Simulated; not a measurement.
Si16B: molecular dynamics (part 1 of 3)

System: Si16B (defect cell, 17 atoms in the cell).
Method: DFT PBE-D3(BJ), scalar-relativistic, plane waves, PAW, PAW set soft_1, spin-polarised.

One setting was made poor on purpose. It belongs to a series of runs on one base structure; here: dynamics from the last frame of the run before. Figures and captions count atoms from 1; the log counts them from 0 in places.

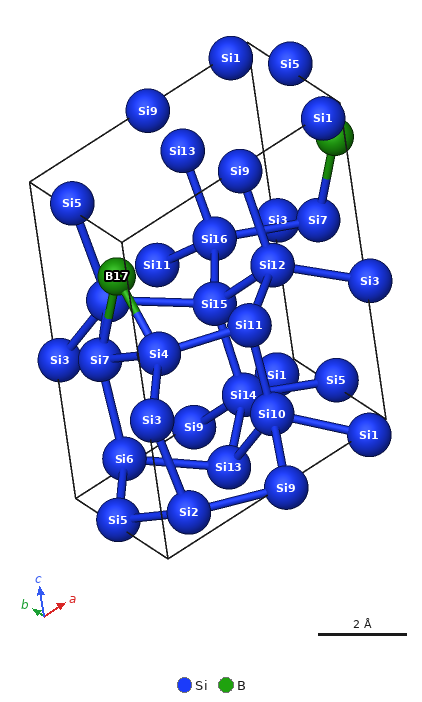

**Figure 1.** The input geometry (ball-and-stick view of the cell of the calculation, seen slightly off an axis; atoms are numbered from 1 in the order of the input).

### Input file
```yaml
accuracy: low
crystal:
  lattice:
    - [0.0, 5.43, 5.43]
    - [5.43, 0.0, 5.43]
    - [5.43, 5.43, 0.0]
  atoms:
    - { symbol: Si, position: [-0.08457889, -0.01421031, -0.00949855] }
    - { symbol: Si, position: [0.16266499, 0.13279787, 0.04972985] }
    - { symbol: Si, position: [0.01976351, 0.00434901, 0.42786682] }
    - { symbol: Si, position: [0.13608027, 0.13903408, 0.56153614] }
    - { symbol: Si, position: [-0.01187209, 0.49114976, 0.03491247] }
    - { symbol: Si, position: [0.10364227, 0.6418109, 0.14795519] }
    - { symbol: Si, position: [0.00873217, 0.48990169, 0.53210606] }
    - { symbol: Si, position: [0.13527378, 0.64964954, 0.63354221] }
    - { symbol: Si, position: [0.53263728, -0.02068166, -0.00556598] }
    - { symbol: Si, position: [0.57171296, 0.13027136, 0.18127241] }
    - { symbol: Si, position: [0.4772203, -0.02134215, 0.53134574] }
    - { symbol: Si, position: [0.65833721, 0.11333687, 0.61594766] }
    - { symbol: Si, position: [0.49034311, 0.5105615, -0.02418158] }
    - { symbol: Si, position: [0.6271183, 0.59305464, 0.12837858] }
    - { symbol: Si, position: [0.51889603, 0.47742848, 0.48641852] }
    - { symbol: Si, position: [0.60925277, 0.62110261, 0.62460388] }
    - { symbol: B, position: [0.03227262, 0.2127328, 0.83765771], spin: 1.0 }
magnetization:
  spin_polarized: true
basis:
  ecutwfc: 420.0
kpoints:
  mp_grid: { grid: [2, 2, 2] }
hamiltonian:
  xc: pbe
  dispersion: d3bj
  pseudopotentials: { kind: paw, paw: { folder: soft_1 } }
scf:
  occupations: { method: fermi_dirac, width: 0.05 }
  lower_state_search: "off"
  max_iter: 81
md:
  timestep: 1.5
  n_steps: 80
  ensemble: nvt_langevin
  temperature: 1260.0
  initial_velocities: maxwell_boltzmann
  seed: 685629
  friction: 1.0
```

Hardware: 1 thread of Arm Neoverse V1, 24 GiB of memory available, shared host.

Command:
```bash
dft run input.yaml --threads 1 --pin off --max-ram 3072MiB --backend cpu --events-out ev --progress --plain --runs-dir out
```

### Log
```
Warning: md: disabling space-group detection — thermal motion breaks the input geometry's symmetry, so no spatial operation reduces the k-mesh or symmetrises the density; time reversal is kept, so that k and −k are solved as one point where they differ and the mesh holds both, and exact exchange and, on two spinor components, a DFT+U term hold to it where the run has them: on two components no moment then forms, and a state that bears one, which a typed moment (crystal.atoms[].spin; refused beside efield: under a hybrid functional) reaches, can lie lower, under hf by electronvolts; crystal.symmetry.detect: false (a key that needs symmetry detection or time reversal refuses this as the deck is read) with time_reversal: false beside it drops time reversal too
Engine: dft, aarch64-unknown-linux-gnu
Pseudopotentials: kind: paw
Pseudopotential: Si, paw, valence charge 4, recommended cutoff 420 eV (normal), [file]
Pseudopotential: B, paw, valence charge 3, recommended cutoff 420 eV (normal), [file]
Functional definition: PBE
  parameter kappa = 0.804
  parameter beta = 0.06672455060314922
  exchange = pbe_x(kappa = kappa, mu = beta*pi^2/3)
  correlation = pbe_c(beta = beta)
Crystal: 17 atoms, lattice volume = 320.206 Å³
Basis set: ecut = 420 eV, 6231 PW (Γ), exchange–correlation on 108×108×108 points (8 copies of the dense FFT grid, shifted against one another)
Bands: 51, of which v1, the nominal top of the filled ones, is band 34 counted from 1 (33 counted from 0)
Symmetry: 1 space group operations
k-points: 8
Non-local potential: Si, projectors of the file, l = 0: 2, l = 1: 2, l = 2: 1
Non-local potential: B, projectors of the file, l = 0: 2, l = 1: 2, l = 2: 1
PAW form: soft (Blöchl's): semilocal exchange-correlation on the pseudo side does not see the compensation charge
PAW one-centre angular grid: Si, 110 points (default); XC on 64 Gauss nodes
PAW one-centre angular grid: B, 110 points (default); XC on 64 Gauss nodes
Initial density: superposition of atomic densities (chi_scale 0.1, normalization cell)
Starting moments: Σ|m| = 1 μB on 1 of 17 sites
Initial wavefunctions: pseudopotential atomic-orbital guess
Functional: x = pbe(κ = 0.804, μ = 0.2195149727645171), c = pbe(β = 0.06672455060314922)
SCF iter   1: F=—  HF=-10330.306645 eV  |F-HF|=—  |Δ(HF+E_count)|=         —  Δρ=2.79e-2 (↑2.39e-2 ↓2.79e-2)  dr2=1.14e1  dr2_m=7.14e-2  M=0.278 μB ∫|m|=0.432 μB  β_m=0.30  ethr=3.10e-3  ⟨swp⟩=9.6  Hψ=4926  notcnv=0  defer=25
preconditioner: auto → Kerker (q_TF=auto, 2.102 Å⁻¹)  [metal: Δε(μ)=0.085 eV  Ē_g=8.024 eV  σ=0.050 eV  W_gap=0.37  n_scr=58 (ndim 8)  ℏωp=17.0 eV  f_vac=0.000  D(μ)=3.78/eV (n_scr^D=14)]
spin=Collinear: Kerker preconditioning applied to the charge; magnetization (m = ρ↑ − ρ↓) channel mixes plain (no charge-response kernel on spin).
SCF iter   2: F=—  HF=-10329.039821 eV  |F-HF|=—  |Δ(HF+E_count)|=    1.27e0  Δρ=2.00e-2 (↑1.77e-2 ↓2.00e-2)  dr2=5.45e0  dr2_m=4.24e-2  M=0.225 μB ∫|m|=0.348 μB  β_m=0.30  ethr=3.10e-3  ⟨swp⟩=2.6  Hψ=1209  notcnv=0  defer=104
SCF iter   3: F=—  HF=-10327.873136 eV  |F-HF|=—  |Δ(HF+E_count)|=    1.17e0  Δρ=7.37e-3 (↑7.37e-3 ↓5.70e-3)  dr2=5.78e-1  dr2_m=3.00e-2  M=0.190 μB ∫|m|=0.290 μB  β_m=0.30  ethr=3.10e-3  ⟨swp⟩=3.1  Hψ=1436  notcnv=0  defer=104
SCF iter   4: F=—  HF=-10327.793198 eV  |F-HF|=—  |Δ(HF+E_count)|=   7.99e-2  Δρ=3.61e-3 (↑3.61e-3 ↓2.56e-3)  dr2=7.25e-2  dr2_m=1.89e-2  M=0.146 μB ∫|m|=0.242 μB  β_m=0.30  ethr=8.63e-4  ⟨swp⟩=2.2  Hψ=1048  notcnv=0  defer=138
SCF iter   5: F=—  HF=-10327.812630 eV  |F-HF|=—  |Δ(HF+E_count)|=   1.94e-2  Δρ=2.50e-3 (↑2.34e-3 ↓2.50e-3)  dr2=2.44e-2  dr2_m=1.20e-2  M=0.116 μB ∫|m|=0.204 μB  β_m=0.30  ethr=1.08e-4  ⟨swp⟩=2.2  Hψ=1199  notcnv=0  defer=138
SCF iter   6: F=—  HF=-10327.834922 eV  |F-HF|=—  |Δ(HF+E_count)|=   2.23e-2  Δρ=1.84e-3 (↑1.49e-3 ↓1.84e-3)  dr2=4.01e-3  dr2_m=7.53e-3  M=0.102 μB ∫|m|=0.176 μB  β_m=0.30  ethr=3.64e-5  ⟨swp⟩=2.0  Hψ=1356  notcnv=0  defer=138
SCF iter   7: F=—  HF=-10327.838965 eV  |F-HF|=—  |Δ(HF+E_count)|=   4.04e-3  Δρ=1.31e-3 (↑1.30e-3 ↓1.31e-3)  dr2=5.05e-4  dr2_m=4.90e-3  M=0.086 μB ∫|m|=0.150 μB  β_m=0.30  ethr=5.98e-6  ⟨swp⟩=2.2  Hψ=1215  notcnv=0  defer=138
SCF iter   8: F=—  HF=-10327.842602 eV  |F-HF|=—  |Δ(HF+E_count)|=   3.64e-3  Δρ=1.08e-3 (↑1.08e-3 ↓1.01e-3)  dr2=8.20e-5  dr2_m=3.21e-3  M=0.073 μB ∫|m|=0.128 μB  β_m=0.30  ethr=7.54e-7  ⟨swp⟩=2.1  Hψ=1224  notcnv=0  defer=138
Mixer restart at iter 8: flushing history
spin-set hold released at iteration 8 (site moments contracting): the magnetisation degrees of freedom join the quasi-Newton model from the next iteration; the mixer history was flushed
SCF iter   9: F=—  HF=-10327.844905 eV  |F-HF|=—  |Δ(HF+E_count)|=   2.30e-3  Δρ=8.65e-4 (↑8.65e-4 ↓8.35e-4)  dr2=3.87e-5  dr2_m=2.12e-3  M=0.062 μB ∫|m|=0.110 μB  β_m=0.52  ethr=1.22e-7  ⟨swp⟩=2.7  Hψ=1405  notcnv=0  defer=138
SCF iter  10: F=—  HF=-10327.849372 eV  |F-HF|=—  |Δ(HF+E_count)|=   4.47e-3  Δρ=2.26e-4 (↑2.26e-4 ↓2.11e-4)  dr2=7.00e-6  dr2_m=1.39e-4  M=0.022 μB ∫|m|=0.040 μB  β_m=0.77  ethr=5.78e-8  ⟨swp⟩=4.0  Hψ=1846  notcnv=0  defer=138
SCF iter  11: F=—  HF=-10327.849764 eV  |F-HF|=—  |Δ(HF+E_count)|=   3.91e-4  Δρ=4.42e-5 (↑4.42e-5 ↓4.38e-5)  dr2=6.86e-7  dr2_m=5.62e-6  M=0.006 μB ∫|m|=0.011 μB  β_m=0.89  ethr=1.04e-8  ⟨swp⟩=3.8  Hψ=1802  notcnv=0  defer=138
SCF iter  12: F=—  HF=-10327.849799 eV  |F-HF|=—  |Δ(HF+E_count)|=   3.54e-5  Δρ=7.45e-6 (↑6.78e-6 ↓7.45e-6)  dr2=5.07e-8  dr2_m=1.44e-7  M=0.001 μB ∫|m|=0.002 μB  β_m=0.94  ethr=1.49e-10  ⟨swp⟩=3.4  Hψ=3590  notcnv=0
iter 13 did not close the SCF: its close was put off for a magnetic moment that had not settled (scf_convergence_deferred on its scf_iter line)
SCF iter  13: F=-10327.849800 eV  HF=-10327.849800 eV  |F-HF|=2.27e-8  |Δ(HF+E_count)|=   6.23e-7  Δρ=1.78e-6 (↑1.78e-6 ↓1.76e-6)  dr2=2.78e-9  dr2_m=8.96e-9  M=0.000 μB ∫|m|=0.000 μB  β_m=0.97  ethr=7.56e-11  ⟨swp⟩=5.0  Hψ=2717  notcnv=0
iter 14 did not close the SCF: its close was put off for a magnetic moment that had not settled (scf_convergence_deferred on its scf_iter line)
SCF iter  14: F=-10327.849800 eV  HF=-10327.849800 eV  |F-HF|=5.91e-10  |Δ(HF+E_count)|=   3.84e-8  Δρ=3.12e-7 (↑2.84e-7 ↓3.12e-7)  dr2=3.22e-10  dr2_m=2.35e-10  M=0.000 μB ∫|m|=0.000 μB  β_m=0.99  ethr=4.14e-12  ⟨swp⟩=1.1  Hψ=2620  notcnv=0
SCF iter  15: F=-10327.849800 eV  HF=-10327.849800 eV  |F-HF|=2.18e-11  |Δ(HF+E_count)|=   1.09e-9  Δρ=7.41e-8 (↑7.05e-8 ↓7.41e-8)  dr2=4.25e-11  dr2_m=1.24e-11  M=0.000 μB ∫|m|=0.000 μB  ethr=1.00e-12  ⟨swp⟩=1.0  Hψ=2105  notcnv=0
WARN: the starting moments were not kept: the SCF closed with an absolute magnetisation of 1.5e-5 μB, where they sum to 1 μB in size (1 site). That is at most 0.1 of that sum. Measured as dr2_m measures the in/out step, that magnetisation stands 7.5e-12 eV from none, at or under the dr2_threshold of 1.0e-7 eV: it is no larger than a step whose dr2_m would equal this threshold. The system may hold no moment; this SCF shows only that its start led to no more than that. To try another start: raise the starting moments (crystal.atoms[].spin, magnetization.per_species, magnetization.initial_magnetization, or on a non-collinear deck that types none of these the spinor_matrix: blocks that start its atoms; where the total moment is fixed, keep their sum and leave initial_magnetization as it is; typed ones take the place of any that the run laid by itself, positive ones on a crystal's lanthanoids without a Hubbard term where scf.initial_density.shell_occupations: [] is typed) or, if the notice of its spin-set hold's release reads "site moments contracting" or "site moments show no strong build", lengthen the hold (scf.mixing.spin_hold: { on: { confirm: 4 } }). Each may lead to a state that holds a moment. A second SCF, from the converged charge density, with the starting moments and any scf.initial_density.shell_occupations laid on it anew, would have followed, and was not run: the deck does not ask for one (magnetization.retry_lost_moments is false, the default). To let it run, set magnetization.retry_lost_moments: true and run the deck again, where that key's refused combinations let it; where memory then withholds it, that run's warning says so.
SCF 1 converged in 15 iterations: F = -10327.849800 eV  dr2 = 4.25e-11
  greatest PAW one-centre occupation: 0.653 electrons in one spin orbital (limit 2), on the Si atom at site 0 (counted from 0), in its partial waves of l = 0
md step     0: t =     0.00 fs  T =  1185.9 K  F+E_penalty+E_count = -10327.84979974 eV  E_kin = 2.605882 eV  (15 SCF iters)
Initial density: handed on by an earlier stage of this run
Starting moments: Σ|m| = 1 μB on 1 of 17 sites; this step starts from the density that it was given
Initial wavefunctions: those handed on with the density
iter 1 solved again at ethr=8.13e-6 eV; its pass at ethr=3.10e-3 eV (dr2=5.45e-3 eV) is discarded
SCF iter   1: F=—  HF=-10327.855015 eV  |F-HF|=—  |Δ(HF+E_count)|=         —  Δρ=7.17e-4 (↑6.07e-4 ↓7.17e-4)  dr2=6.78e-3  dr2_m=9.49e-5  M=0.001 μB ∫|m|=0.011 μB  β_m=0.30  ethr=8.13e-6  ⟨swp⟩=5.3  Hψ=4211  notcnv=0  defer=3
preconditioner: auto → Resta (q_TF=auto, 2.102 Å⁻¹)  ε∞=5.7  [insulator: Δε(μ)=0.254 eV  Ē_g=7.863 eV  σ=0.050 eV  W_gap=0.60  n_scr=58 (ndim 8)  ℏωp=17.0 eV  f_vac=0.000  D(μ)=3.65/eV (n_scr^D=14)  ε∞_Penn≈5.7]
spin=Collinear: Resta preconditioning applied to the charge; magnetization (m = ρ↑ − ρ↓) channel mixes plain (no charge-response kernel on spin).
SCF iter   2: F=—  HF=-10327.854086 eV  |F-HF|=—  |Δ(HF+E_count)|=   9.29e-4  Δρ=5.09e-4 (↑4.29e-4 ↓5.09e-4)  dr2=3.01e-3  dr2_m=5.61e-5  M=0.001 μB ∫|m|=0.009 μB  β_m=0.62  ethr=8.13e-6  ⟨swp⟩=1.1  Hψ=818  notcnv=0
SCF iter   3: F=—  HF=-10327.853518 eV  |F-HF|=—  |Δ(HF+E_count)|=   5.68e-4  Δρ=6.99e-5 (↑6.99e-5 ↓6.34e-5)  dr2=4.07e-5  dr2_m=3.68e-6  M=0.000 μB ∫|m|=0.003 μB  β_m=0.71  ethr=4.49e-6  ⟨swp⟩=2.4  Hψ=1262  notcnv=0
SCF iter   4: F=—  HF=-10327.853493 eV  |F-HF|=—  |Δ(HF+E_count)|=   2.52e-5  Δρ=2.40e-5 (↑2.39e-5 ↓2.40e-5)  dr2=6.97e-6  dr2_m=6.61e-7  M=0.000 μB ∫|m|=0.002 μB  β_m=0.76  ethr=6.07e-8  ⟨swp⟩=2.0  Hψ=1296  notcnv=0
[...]
the starting moments were not kept: the SCF closed with an absolute magnetisation of 1.2e-5 μB, where they sum to 1 μB in size (1 site). That is at most 0.1 of that sum. Measured as dr2_m measures the in/out step, that magnetisation stands 7.7e-12 eV from none, at or under the dr2_threshold of 1.0e-7 eV: it is no larger than a step whose dr2_m would equal this threshold.
  greatest PAW one-centre occupation: 0.652 electrons in one spin orbital (limit 2), on the Si atom at site 0 (counted from 0), in its partial waves of l = 0
md step     1: t =     1.50 fs  T =  1190.5 K  F+E_penalty+E_count = -10327.85349511 eV  E_kin = 2.616043 eV  (9 SCF iters, 3 dispersion substeps)
[... from here on the SCF iterations and repeated set-up lines of each step are left out, up to the last step ...]
md step     2: t =     3.00 fs  T =  1152.6 K  F+E_penalty+E_count = -10327.89225041 eV  E_kin = 2.532770 eV  (9 SCF iters, 3 dispersion substeps)
md step     3: t =     4.50 fs  T =  1165.2 K  F+E_penalty+E_count = -10327.94198506 eV  E_kin = 2.560532 eV  (9 SCF iters, 3 dispersion substeps)
md step     4: t =     6.00 fs  T =  1281.4 K  F+E_penalty+E_count = -10327.92773250 eV  E_kin = 2.815786 eV  (9 SCF iters, 3 dispersion substeps)
md step     5: t =     7.50 fs  T =  1548.2 K  F+E_penalty+E_count = -10327.92663447 eV  E_kin = 3.402105 eV  (8 SCF iters, 3 dispersion substeps)
md step     6: t =     9.00 fs  T =  1199.6 K  F+E_penalty+E_count = -10327.87811210 eV  E_kin = 2.636030 eV  (8 SCF iters, 3 dispersion substeps)
md step     7: t =    10.50 fs  T =   925.1 K  F+E_penalty+E_count = -10327.80300762 eV  E_kin = 2.032737 eV  (9 SCF iters, 3 dispersion substeps)
md step     8: t =    12.00 fs  T =   987.6 K  F+E_penalty+E_count = -10327.73402815 eV  E_kin = 2.170106 eV  (10 SCF iters, 3 dispersion substeps)
md step     9: t =    13.50 fs  T =  1200.9 K  F+E_penalty+E_count = -10327.64675593 eV  E_kin = 2.638925 eV  (10 SCF iters, 3 dispersion substeps)
md step    10: t =    15.00 fs  T =  1173.2 K  F+E_penalty+E_count = -10327.63802261 eV  E_kin = 2.578104 eV  (9 SCF iters, 3 dispersion substeps)
md step    11: t =    16.50 fs  T =  1411.9 K  F+E_penalty+E_count = -10327.67322155 eV  E_kin = 3.102450 eV  (8 SCF iters, 3 dispersion substeps)
md step    12: t =    18.00 fs  T =  1023.4 K  F+E_penalty+E_count = -10327.72589228 eV  E_kin = 2.248902 eV  (10 SCF iters, 3 dispersion substeps)
md step    13: t =    19.50 fs  T =  1267.2 K  F+E_penalty+E_count = -10327.69265006 eV  E_kin = 2.784530 eV  (10 SCF iters, 3 dispersion substeps)
md step    14: t =    21.00 fs  T =  1460.6 K  F+E_penalty+E_count = -10327.55750811 eV  E_kin = 3.209463 eV  (10 SCF iters, 3 dispersion substeps)
md step    15: t =    22.50 fs  T =   968.2 K  F+E_penalty+E_count = -10327.51630461 eV  E_kin = 2.127598 eV  (10 SCF iters, 3 dispersion substeps)
md step    16: t =    24.00 fs  T =  1159.2 K  F+E_penalty+E_count = -10327.55303531 eV  E_kin = 2.547173 eV  (10 SCF iters, 3 dispersion substeps)
md step    17: t =    25.50 fs  T =  1023.9 K  F+E_penalty+E_count = -10327.53996215 eV  E_kin = 2.249999 eV  (10 SCF iters, 3 dispersion substeps)
md step    18: t =    27.00 fs  T =  1137.3 K  F+E_penalty+E_count = -10327.56882373 eV  E_kin = 2.499147 eV  (10 SCF iters, 3 dispersion substeps)
md step    19: t =    28.50 fs  T =  1432.8 K  F+E_penalty+E_count = -10327.66990452 eV  E_kin = 3.148454 eV  (10 SCF iters, 3 dispersion substeps)
md step    20: t =    30.00 fs  T =  1955.6 K  F+E_penalty+E_count = -10327.79134047 eV  E_kin = 4.297361 eV  (10 SCF iters, 3 dispersion substeps)
md step    21: t =    31.50 fs  T =  1176.8 K  F+E_penalty+E_count = -10327.90861457 eV  E_kin = 2.586024 eV  (7 SCF iters, 3 dispersion substeps)
md step    22: t =    33.00 fs  T =  1372.8 K  F+E_penalty+E_count = -10327.98732568 eV  E_kin = 3.016676 eV  (7 SCF iters, 3 dispersion substeps)
md step    23: t =    34.50 fs  T =  1276.2 K  F+E_penalty+E_count = -10328.07103286 eV  E_kin = 2.804374 eV  (8 SCF iters, 3 dispersion substeps)
md step    24: t =    36.00 fs  T =  1025.0 K  F+E_penalty+E_count = -10328.16063264 eV  E_kin = 2.252369 eV  (7 SCF iters, 3 dispersion substeps)
md step    25: t =    37.50 fs  T =  1219.0 K  F+E_penalty+E_count = -10328.14212029 eV  E_kin = 2.678554 eV  (8 SCF iters, 3 dispersion substeps)
md step    26: t =    39.00 fs  T =  1523.7 K  F+E_penalty+E_count = -10328.07260875 eV  E_kin = 3.348184 eV  (8 SCF iters, 3 dispersion substeps)
md step    27: t =    40.50 fs  T =  1785.8 K  F+E_penalty+E_count = -10328.12698111 eV  E_kin = 3.924187 eV  (8 SCF iters, 3 dispersion substeps)
md step    28: t =    42.00 fs  T =  1445.9 K  F+E_penalty+E_count = -10328.19577079 eV  E_kin = 3.177235 eV  (8 SCF iters, 3 dispersion substeps)
md step    29: t =    43.50 fs  T =  1203.2 K  F+E_penalty+E_count = -10328.23141883 eV  E_kin = 2.643907 eV  (8 SCF iters, 3 dispersion substeps)
md step    30: t =    45.00 fs  T =  1564.5 K  F+E_penalty+E_count = -10328.23987126 eV  E_kin = 3.437840 eV  (7 SCF iters, 3 dispersion substeps)
md step    31: t =    46.50 fs  T =  1589.1 K  F+E_penalty+E_count = -10328.18781764 eV  E_kin = 3.491887 eV  (7 SCF iters, 3 dispersion substeps)
md step    32: t =    48.00 fs  T =  1543.1 K  F+E_penalty+E_count = -10328.14488440 eV  E_kin = 3.390873 eV  (7 SCF iters, 3 dispersion substeps)
md step    33: t =    49.50 fs  T =  1646.3 K  F+E_penalty+E_count = -10328.07507183 eV  E_kin = 3.617700 eV  (8 SCF iters, 3 dispersion substeps)
md step    34: t =    51.00 fs  T =  1468.7 K  F+E_penalty+E_count = -10328.04828664 eV  E_kin = 3.227419 eV  (8 SCF iters, 3 dispersion substeps)
md step    35: t =    52.50 fs  T =  1205.6 K  F+E_penalty+E_count = -10328.10281867 eV  E_kin = 2.649313 eV  (7 SCF iters, 3 dispersion substeps)
md step    36: t =    54.00 fs  T =  1493.8 K  F+E_penalty+E_count = -10328.08106628 eV  E_kin = 3.282462 eV  (7 SCF iters, 3 dispersion substeps)
md step    37: t =    55.50 fs  T =  1001.7 K  F+E_penalty+E_count = -10328.01530999 eV  E_kin = 2.201075 eV  (8 SCF iters, 3 dispersion substeps)
md step    38: t =    57.00 fs  T =  1533.7 K  F+E_penalty+E_count = -10328.01227638 eV  E_kin = 3.370138 eV  (7 SCF iters, 3 dispersion substeps)
md step    39: t =    58.50 fs  T =  1087.7 K  F+E_penalty+E_count = -10328.01475137 eV  E_kin = 2.390199 eV  (7 SCF iters, 3 dispersion substeps)
md step    40: t =    60.00 fs  T =  1292.5 K  F+E_penalty+E_count = -10327.94286001 eV  E_kin = 2.840225 eV  (8 SCF iters, 3 dispersion substeps)
md step    41: t =    61.50 fs  T =  1104.6 K  F+E_penalty+E_count = -10327.88773674 eV  E_kin = 2.427366 eV  (9 SCF iters, 3 dispersion substeps)
md step    42: t =    63.00 fs  T =  1126.6 K  F+E_penalty+E_count = -10327.88670397 eV  E_kin = 2.475620 eV  (8 SCF iters, 3 dispersion substeps)
preconditioner: auto → Resta (q_TF=auto, 2.102 Å⁻¹)  ε∞=5.6  [insulator: Δε(μ)=0.326 eV  Ē_g=7.893 eV  σ=0.050 eV  W_gap=0.69  n_scr=58 (ndim 8)  ℏωp=17.0 eV  f_vac=0.000  D(μ)=4.03/eV (n_scr^D=14)  ε∞_Penn≈5.6]
spin=Collinear: Resta preconditioning applied to the charge; magnetization (m = ρ↑ − ρ↓) channel mixes plain (no charge-response kernel on spin).
the starting moments were not kept: the SCF closed with an absolute magnetisation of 3.0e-5 μB, where they sum to 1
[...]
spin=Collinear: Kerker preconditioning applied to the charge; magnetization (m = ρ↑ − ρ↓) channel mixes plain (no charge-response kernel on spin).
SCF iter   2: F=—  HF=-10327.974736 eV  |F-HF|=—  |Δ(HF+E_count)|=   1.75e-3  Δρ=5.92e-4 (↑4.93e-4 ↓5.92e-4)  dr2=6.09e-3  dr2_m=3.94e-5  M=0.000 μB ∫|m|=0.006 μB  β_m=0.61  ethr=1.66e-5  ⟨swp⟩=1.0  Hψ=816  notcnv=0
SCF iter   3: F=—  HF=-10327.973284 eV  |F-HF|=—  |Δ(HF+E_count)|=   1.45e-3  Δρ=8.66e-5 (↑7.56e-5 ↓8.66e-5)  dr2=9.49e-5  dr2_m=2.32e-6  M=0.000 μB ∫|m|=0.002 μB  β_m=0.65  ethr=9.09e-6  ⟨swp⟩=2.3  Hψ=1201  notcnv=0
SCF iter   4: F=—  HF=-10327.973242 eV  |F-HF|=—  |Δ(HF+E_count)|=   4.22e-5  Δρ=2.77e-5 (↑2.77e-5 ↓2.47e-5)  dr2=8.43e-6  dr2_m=2.77e-7  M=0.000 μB ∫|m|=0.001 μB  β_m=0.83  ethr=1.42e-7  ⟨swp⟩=2.1  Hψ=1308  notcnv=0
SCF iter   5: F=—  HF=-10327.973244 eV  |F-HF|=—  |Δ(HF+E_count)|=   1.79e-6  Δρ=4.46e-6 (↑4.46e-6 ↓4.14e-6)  dr2=4.12e-7  dr2_m=7.33e-9  M=0.000 μB ∫|m|=0.000 μB  β_m=0.91  ethr=1.26e-8  ⟨swp⟩=2.6  Hψ=1342  notcnv=0
iter 6 did not close the SCF: its close was put off for a magnetic moment that had not settled (scf_convergence_deferred on its scf_iter line)
SCF iter   6: F=-10327.973244 eV  HF=-10327.973244 eV  |F-HF|=3.13e-10  |Δ(HF+E_count)|=   1.44e-7  Δρ=1.16e-6 (↑1.15e-6 ↓1.16e-6)  dr2=3.61e-8  dr2_m=2.56e-10  M=0.000 μB ∫|m|=0.000 μB  β_m=0.96  ethr=1.49e-10  ⟨swp⟩=4.7  Hψ=2497  notcnv=0
SCF iter   7: F=-10327.973244 eV  HF=-10327.973244 eV  |F-HF|=2.00e-11  |Δ(HF+E_count)|=   1.11e-8  Δρ=2.91e-7 (↑2.91e-7 ↓2.86e-7)  dr2=2.32e-9  dr2_m=3.21e-11  M=0.000 μB ∫|m|=0.000 μB  ethr=5.40e-11  ⟨swp⟩=2.1  Hψ=2385  notcnv=0
the starting moments were not kept: the SCF closed with an absolute magnetisation of 1.4e-5 μB, where they sum to 1 μB in size (1 site). That is at most 0.1 of that sum. Measured as dr2_m measures the in/out step, that magnetisation stands 1.1e-11 eV from none, at or under the dr2_threshold of 1.0e-7 eV: it is no larger than a step whose dr2_m would equal this threshold.
SCF 81 converged in 7 iterations: F = -10327.973244 eV  dr2 = 2.32e-9
md step    80: t =   120.00 fs  T =   895.3 K  F+E_penalty+E_count = -10327.97324392 eV  E_kin = 1.967418 eV  (7 SCF iters, 3 dispersion substeps)
```

Run time: the PBE-D3(BJ) dynamics run behind this (17 atoms in its input) took 23 min on one thread of Arm Neoverse V1. The machine was shared, so the time is rough. The program was a development build.
